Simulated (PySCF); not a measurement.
# C₂H₈O₃Si₃: NMR shielding calculation

- system: C₂H₈O₃Si₃, SMILES C=C[SiH]1O[SiH2]O[SiH2]O1
- method: GIAO B97-2/pcSseg-1 NMR shielding, non-relativistic, IEF-PCM tetrahydrofuran (PySCF 2.14.0)

The geometry comes from this level: GFN2-xTB. Figures and captions count atoms from 1; the log counts them from 0 in places.

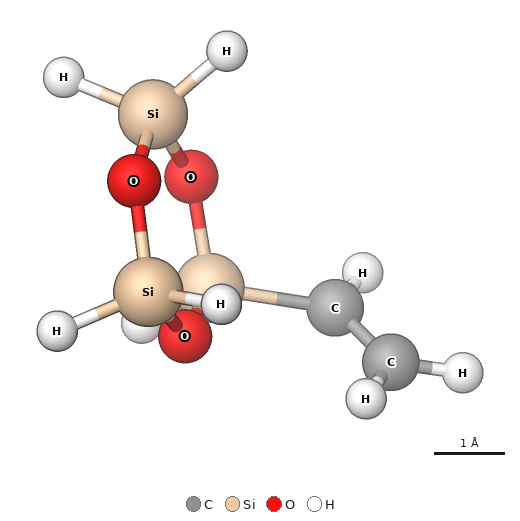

**Figure 1.** The structure (ball-and-stick view, seen at a tilt). Bond lengths as drawn: C–C 1.32 Å, C–H 1.08 Å, C–Si 1.88 Å, H–Si 1.45 to 1.46 Å and O–Si 1.62 to 1.63 Å.

**Input**
```
{"job": {"xc": "B97-2", "basis": "pcSseg-1", "solvent": "tetrahydrofuran", "kind": "nmr", "pop": true}, "charge": 0, "multiplicity": 1}
C      2.701073     0.122152     0.928117
C      1.888575     1.060221     0.465794
Si     0.475401     0.750160    -0.729634
O     -0.894563     1.363984    -0.091170
Si    -2.300203     0.649113     0.297775
O     -2.192740    -0.941623    -0.016888
Si    -0.967111    -1.830543    -0.607250
O      0.290714    -0.856613    -0.930196
H      3.512451     0.335906     1.607990
H      2.580258    -0.908922     0.638328
H      2.048610     2.085264     0.775623
H      0.590579     1.315133    -2.068247
H     -3.314920     1.187826    -0.593577
H     -2.463621     0.789494     1.735747
H     -0.547225    -2.733597     0.453042
H     -1.414877    -2.379009    -1.876864
```

The first line tells a small driver script what to run in PySCF; the rest is the geometry in Å.

Run on 1 CPU thread, shared host.

Launched with:
```bash
OMP_NUM_THREADS=1 python <driver script> task.json out
```

**Log**
```
coarse grid: 15264 points
cycle   1  E = -1174.9258339428  dE =  1.288e+00  |g| = 1.266e+00  |ddm| = 3.908e+00
cycle   2  E = -1174.5542016559  dE =  3.716e-01  |g| = 1.887e+00  |ddm| = 2.327e+00
cycle   3  E = -1175.2019027751  dE = -6.477e-01  |g| = 1.009e-01  |ddm| = 1.614e+00
cycle   4  E = -1175.2037534462  dE = -1.851e-03  |g| = 4.799e-02  |ddm| = 1.364e-01
cycle   5  E = -1175.2043364503  dE = -5.830e-04  |g| = 7.124e-03  |ddm| = 4.161e-02
cycle   6  E = -1175.2043462637  dE = -9.813e-06  |g| = 3.327e-03  |ddm| = 8.883e-03
cycle   7  E = -1175.2043485028  dE = -2.239e-06  |g| = 1.187e-03  |ddm| = 2.902e-03
final grid: 134800 points
cycle   8  E = -1175.2779864018  dE = -4.028e-05  |g| = 8.873e-03  |ddm| = 2.304e-02
cycle   9  E = -1175.2779734034  dE =  1.300e-05  |g| = 1.192e-02  |ddm| = 1.336e-02
cycle  10  E = -1175.2779974824  dE = -2.408e-05  |g| = 1.017e-03  |ddm| = 8.397e-03
cycle  11  E = -1175.2779976266  dE = -1.443e-07  |g| = 1.686e-04  |ddm| = 6.513e-04
cycle  12  E = -1175.2779976320  dE = -5.376e-09  |g| = 8.052e-05  |ddm| = 1.710e-04
cycle  13  E = -1175.2779976335  dE = -1.528e-09  |g| = 8.632e-06  |ddm| = 5.676e-05
cycle  14  E = -1175.2779976336  dE = -1.455e-11  |g| = 2.440e-06  |ddm| = 9.769e-06
```

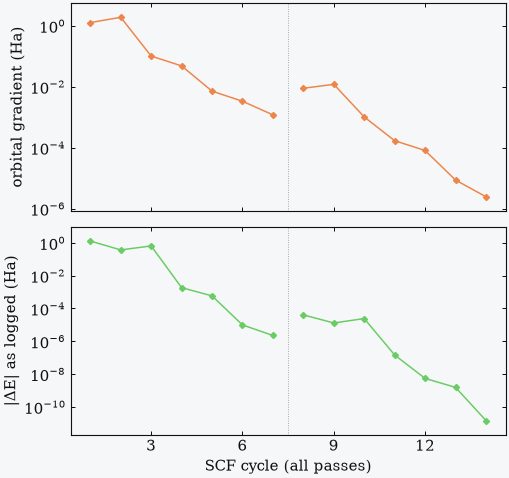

**Figure 2.** Convergence of the self-consistent field: orbital gradient and size of the energy change against the SCF cycle. The dotted line marks the change from a coarse to the final integration grid. The first 7 cycles use a coarse grid, the final grid takes over at cycle 8, and the field converges after 14 cycles in all.

```
converged SCF energy = -1175.2779976336

GIAO shielding tensors (ppm)
atom      isotropic    diamagn.    paramagn.     s11        s22        s33       span
  0 C       44.485     255.208    -210.723    -79.866     41.237    172.084    251.950
  1 C       48.276     264.852    -216.576    -63.908     40.008    168.728    232.636
  2 Si     398.352     883.463    -485.111    375.587    395.533    423.935     48.349
  3 O      246.265     404.745    -158.480    199.536    233.292    305.968    106.431
  4 Si     396.844     881.757    -484.913    387.430    387.547    415.555     28.124
  5 O      253.650     404.308    -150.658    198.538    232.437    329.975    131.436
  6 Si     396.000     882.123    -486.123    385.585    387.908    414.508     28.923
  7 O      255.824     404.875    -149.051    207.095    244.830    315.546    108.451
  8 H       25.129      28.624      -3.496     22.468     24.704     28.215      5.747
  9 H       25.361      33.607      -8.247     21.788     24.337     29.957      8.169
 10 H       25.461      30.998      -5.536     23.409     25.310     27.665      4.255
 11 H       26.683      30.472      -3.789     23.654     23.894     32.501      8.847
 12 H       26.688      29.043      -2.355     23.175     24.139     32.751      9.577
 13 H       26.763      30.573      -3.810     23.367     24.261     32.661      9.293
 14 H       26.690      31.217      -4.527     23.151     24.465     32.454      9.303
 15 H       26.690      29.454      -2.765     23.196     24.129     32.744      9.547
```

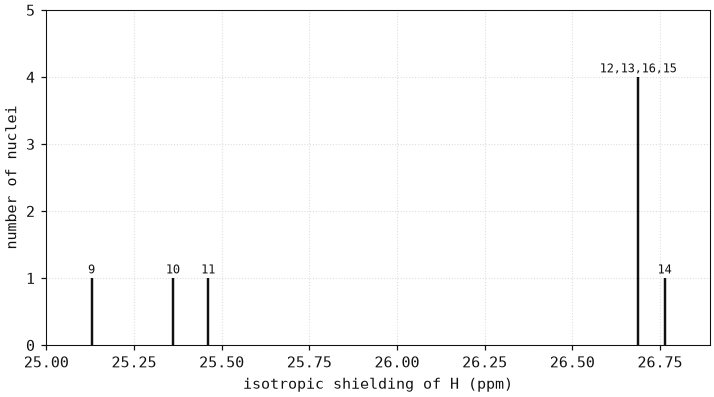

**Figure 3.** Isotropic shieldings of the hydrogen nuclei in this fixed geometry, labelled by atom number; shielding grows to the right, so chemical shift grows to the left. The least shielded is H9 (25.1 ppm), the most shielded H14 (26.8 ppm).

**Results in brief**

```csv
quantity,value
outcome,converged
total energy,−1175.277998 hartree
HOMO,−7.90 eV
LUMO,−0.54 eV
dipole moment,0.89 D
"isotropic shielding, C",44.5 to 48.3 ppm
"isotropic shielding, Si",396.0 to 398.4 ppm
"isotropic shielding, O",246.3 to 255.8 ppm
"isotropic shielding, H",25.1 to 26.8 ppm
wall time,1.9 min
peak memory,0.93 GiB
```

Hardware used: one thread of Intel Xeon at 2.5 GHz. The machine was shared with other jobs.
